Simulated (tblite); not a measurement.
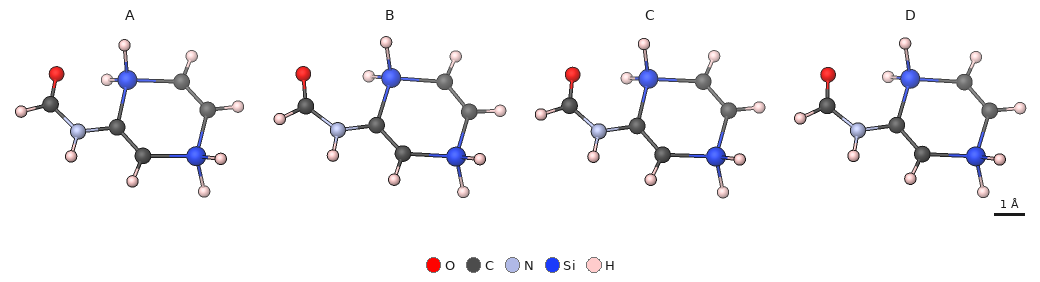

4 geometries from one relaxation of C₅H₉NOSi₂, in shuffled order. A ball-and-stick model, seen at a tilt.

All numbers below come from GFN2-xTB geometry optimisation, gas phase (tblite). 

Q: Order the frames from highest to lowest energy.

A: B, D, C, A. They are steps 0, 8, 13, 39, at +27.4 kJ/mol, +9.98 kJ/mol, +4.84 kJ/mol relative to the last. After 39 geometry steps the energy has fallen by 27.4 kJ/mol. The atom that moves furthest after the best rigid fit is the O atom (0.47 Å). By element the largest moves are O 0.47 Å, H 0.30 Å, C 0.18 Å, Si 0.16 Å, N 0.05 Å. Near-neighbour distances that change, for instance: O–Si 3.069 → 2.469 Å, C–Si 1.946 → 1.904 Å, C–Si 1.841 → 1.872 Å, C–Si 1.865 → 1.893 Å. Bond angles that change, for instance: C–N–C 129.5° → 122.0°, Si–C–H 110.2° → 116.5°, H–Si–H 113.4° → 119.3°.

Cost: the GFN2-xTB geometry optimisation behind this (18 atoms in its input) needed 0.64 s of wall time on one thread of Arm Neoverse N1, with a peak memory of 0.18 GiB. The host was shared with other jobs.
